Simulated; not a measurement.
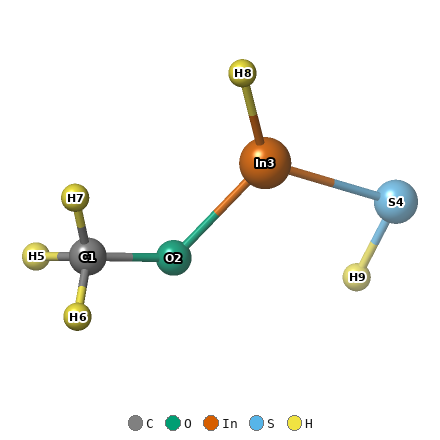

The system is CH₅InOS, SMILES C[O][InH][SH]; the picture shows the reference structure. 
- First axis: umbrella angle at In3 (between each of its bonds and their common axis; 90 is planar). Second axis: change of the bonds In3–O2, In3–S4, In3–H8, all alike.
- Nothing is relaxed (all other coordinates rigid).
- Grid: 11 × 11 points.
- Points are written as (first, second).
- Energies: kcal/mol, counted from the lowest grid point.
- Level of theory: RKS PBE0-D4/def2-TZVP.

Its coordinates:

```xyz
9

C    -0.0862    1.6378    0.0185
O    -0.3933    0.3168    0.3694
In    0.4928   -1.2660   -0.4276
S    -0.4367   -3.2078    0.5516
H    -0.9776    2.1437   -0.3733
H     0.2527    2.1959    0.9005
H     0.7011    1.7249   -0.7455
H     1.7032   -1.0802   -1.6106
H    -1.2561   -2.4651    1.3172
```

Range: umbrella angle at In3 (between each of its bonds and their common axis; 90 is planar) from 66.0 to 114.0°; change of the bonds In3–O2, In3–S4, In3–H8, all alike from −0.222 to 0.343 Å.

What will the energy surface look like?

Answer. The lowest grid point is at (90.0°, 0.004 Å). It is the only kind of minimum in the scanned range. The highest grid point, (114.0°, −0.222 Å), lies 66.9 kcal/mol above the lowest. Round the minimum the two coordinates are nearly uncoupled.

| second ↓, first → | 66.0 | 70.8 | 75.6 | 80.4 | 85.2 | 90.0 | 94.8 | 99.6 | 104.4 | 109.2 | 114.0 |
| --- | --- | --- | --- | --- | --- | --- | --- | --- | --- | --- | --- |
| 0.343 | 51.6 | 46.6 | 42.8 | 40.0 | 38.4 | 37.8 | 38.4 | 40.0 | 42.8 | 46.6 | 51.6 |
| 0.286 | 43.4 | 38.1 | 33.9 | 30.9 | 29.1 | 28.5 | 29.1 | 30.9 | 33.9 | 38.1 | 43.4 |
| 0.230 | 36.1 | 30.3 | 25.8 | 22.6 | 20.7 | 20.0 | 20.7 | 22.6 | 25.8 | 30.3 | 36.1 |
| 0.173 | 29.6 | 23.4 | 18.6 | 15.1 | 13.0 | 12.3 | 13.0 | 15.1 | 18.6 | 23.4 | 29.6 |
| 0.117 | 24.7 | 18.0 | 12.8 | 9.1 | 6.9 | 6.1 | 6.9 | 9.1 | 12.8 | 18.0 | 24.7 |
| 0.060 | 21.8 | 14.5 | 8.9 | 5.0 | 2.6 | 1.8 | 2.6 | 5.0 | 9.0 | 14.5 | 21.8 |
| 0.004 | 21.5 | 13.7 | 7.7 | 3.4 | 0.9 | 0.0 | 0.9 | 3.4 | 7.7 | 13.7 | 21.5 |
| −0.052 | 24.7 | 16.3 | 9.9 | 5.3 | 2.5 | 1.6 | 2.5 | 5.3 | 9.9 | 16.3 | 24.7 |
| −0.109 | 32.5 | 23.5 | 16.5 | 11.5 | 8.5 | 7.5 | 8.5 | 11.5 | 16.5 | 23.5 | 32.5 |
| −0.165 | 45.9 | 36.1 | 28.6 | 23.2 | 20.0 | 19.0 | 20.0 | 23.2 | 28.6 | 36.1 | 45.9 |
| −0.222 | 66.9 | 56.3 | 48.2 | 42.4 | 38.9 | 37.8 | 38.9 | 42.4 | 48.2 | 56.3 | 66.9 |

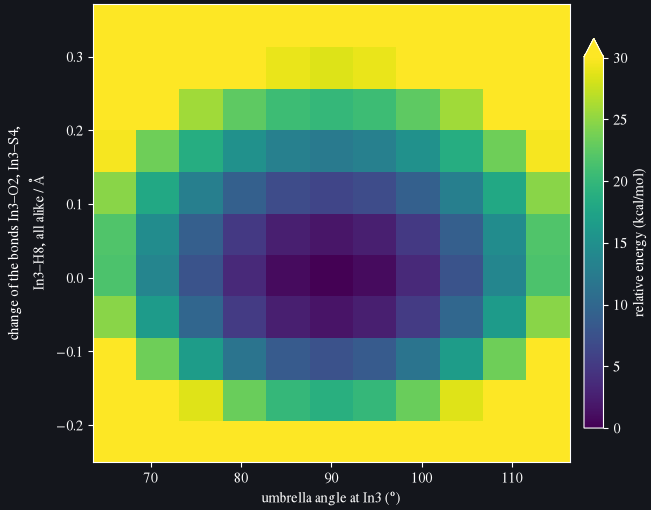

In the figure: one coloured cell a grid point, one colour for all values above the top of the scale.

The whole map (121 points run) took 39 min on 1 thread of Arm Neoverse N1, on a shared host.
